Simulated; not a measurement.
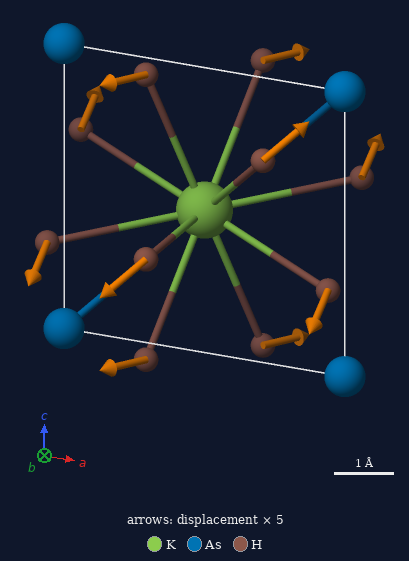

A relaxation of crystalline KAsH₆ (built on the LaAlH6-166 type type). The starting structure is drawn; orange arrows show the displacements (the part carried along by the change of the cell is left out), magnified 5 times.

Style: ball-and-stick. Shown: the cell of the calculation, along the b axis.

The calculation used DFT, PBEsol, plane waves, PAW. Settings: plane-wave cutoff 420 eV; k-point mesh 4 × 4 × 4; occupations fermi dirac; smearing width 0.03 eV; no spin polarisation; cell and atoms relaxed; force threshold 0.01 eV/Å; at most 120 steps.

### What did the optimiser do to the structure, and how much energy did it gain?

The energy falls by 294 meV per atom in 6 accepted moves (9 points after the start). Largest force component: 1.2 eV/Å at the start, 0.001 eV/Å at the end. The pressure goes from −10.65 to 0.01 GPa. The line search rejected the trial step at point 2 of the run, counted from 0. At 2 points the geometry stayed and the basis and grid were re-selected for the new cell (energy shift of 1.1 meV per atom at most each time). The largest moves relative to the cell, 0.21 Å, are those of H atoms. K and As stay in place. The drawn cell changes as follows: a = b = c 4.893 → 4.555 Å (−6.9 %), α 98.3° → 98.9°, β 98.3° → 98.9°, γ 98.3° → 98.9°; the volume changes by −19.8 %. Some distances before and after: As–H 1.954 → 1.630 Å, As–K 3.574 → 3.277 Å, H–K 2.770 → 2.673 Å. Bond angles that change, for instance: K–H–K 124.0° → 116.7°. The space group stays R-3m (No. 166). The run took 7.8 s on 4 threads of Arm Neoverse V1, on a shared host, peak memory 0.41 GiB.
